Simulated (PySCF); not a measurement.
## Electronic structure of C$_{12}$H$_{11}$N (SMILES c1ccc(Cc2cccnc2)cc1) in real space

The calculation's input:

```
{"job": {"xc": "B3LYP", "basis": "6-31G*", "kind": "nmr", "pop": true}, "charge": 0, "multiplicity": 1}
C     -3.340304     0.706801     0.599267
C     -2.419825     0.373732     1.579410
C     -1.280180    -0.335406     1.248412
C     -1.045314    -0.722525    -0.065754
C      0.219361    -1.465287    -0.411823
C      1.411602    -0.580784    -0.172348
C      1.574848     0.604759    -0.881749
C      2.671978     1.405661    -0.619006
C      3.570771     0.991337     0.353382
N      3.426601    -0.129265     1.037514
C      2.376618    -0.888457     0.779838
C     -1.971587    -0.383436    -1.041378
C     -3.114071     0.325524    -0.711236
H     -4.230272     1.261821     0.856806
H     -2.590978     0.668799     2.604416
H     -0.560343    -0.590800     2.013305
H      0.303805    -2.363932     0.203691
H      0.193006    -1.768319    -1.461269
H      0.845973     0.892887    -1.626658
H      2.825753     2.330638    -1.153551
H      4.445186     1.579941     0.598236
H      2.305794    -1.796558     1.366770
H     -1.802250    -0.678680    -2.067739
H     -3.827908     0.581314    -1.480649
```

Launched as:

```sh
OMP_NUM_THREADS=1 python ens_run.py task.json out
```

Geometry: GFN2-xTB.

Theory: PySCF, B3LYP/6-31G*, SCF density, gas phase, non-relativistic.

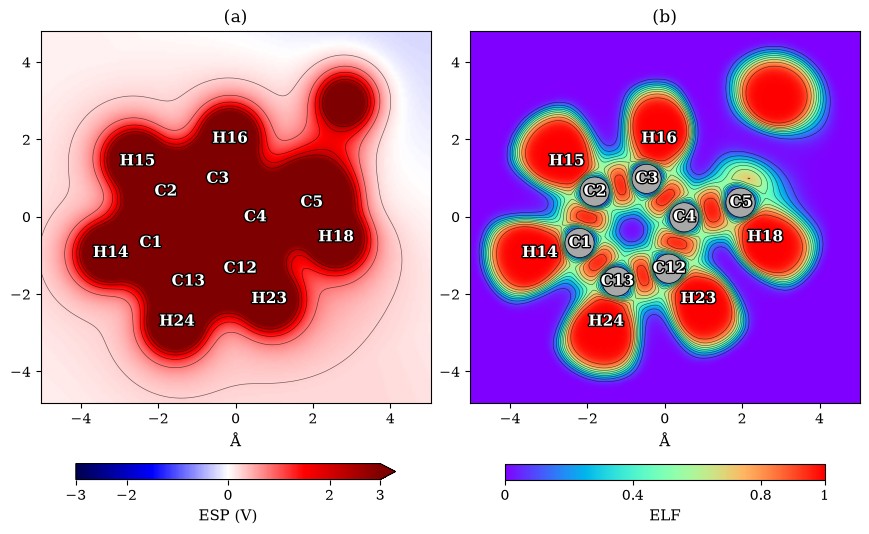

Figure 1. (a) molecular electrostatic potential; (b) electron localisation function on the plane of atoms C1, C13 and H24. Grey discs cover the atomic cores in the ELF map.

Interpret the plot.

Answer. The plane passes through C and H nuclei. C–C (1.38 Å): the ELF peaks at about 0.95 between the atoms; localised, covalent bonding. C–H (1.08 Å): the ELF climbs to about 1 towards the hydrogen, as it does in any bond to H (a covalent bond by its length). C–C (1.51 Å): the ELF peaks at about 0.95 between the atoms: localised, covalent bonding. The potential has no marked negative region in this plane.

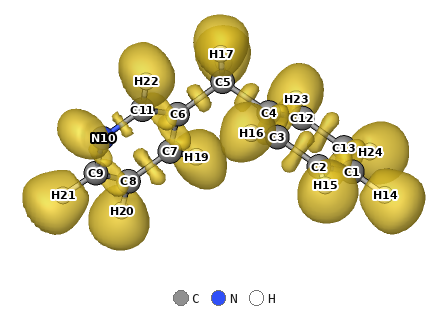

Figure 2. Isosurface of the electron localisation function at 0.85 (yellow), seen from one side. Core shells and regions of very low density are left out.

Where are the electrons localised?

Answer. The surface consists of twelve regions between bonded C–C atoms (shared pairs), two regions between bonded C–N atoms (shared pairs), eleven regions around hydrogen nuclei and one lobe on N, pointing away from the bonds (lone pairs).


C–N (1.32 Å): the ELF peaks at about 0.90 between the atoms; a covalent bond.

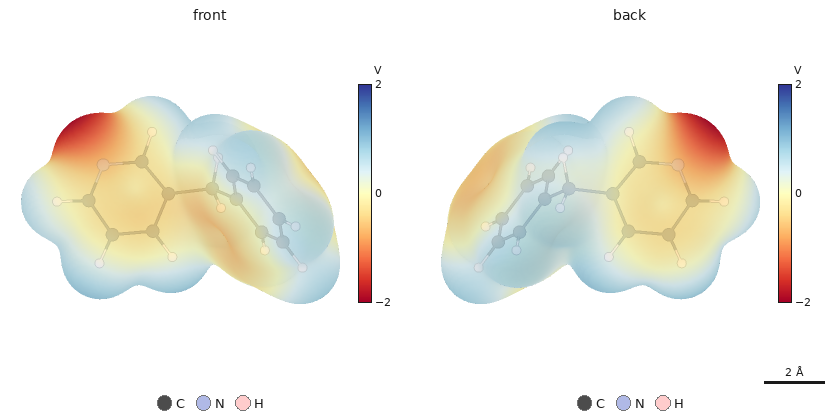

Figure 3. The molecular electrostatic potential painted on the density surface at 0.002 e/bohr³, seen from the front and from behind; the colour scale runs from red (negative) to blue (positive).

Which sites attract a positive test charge, and which a negative one?

Answer. A positive charge is drawn to the negative regions and a negative charge to the positive ones. The most negative region (about −1.9 V) lies over N10, the most positive (about +0.9 V) over H18, H19, H20 and H23. N10 is a likely acceptor of a hydrogen bond.

How polar is the molecule by this calculation?

Answer. Its dipole moment is 2.25 D.

Cost: the B3LYP/6-31G* NMR shielding run behind this (24 atoms in its input) took 70 s of wall time on one thread of Arm Neoverse V1, with a peak memory of 1 GiB. The host was shared with other jobs.
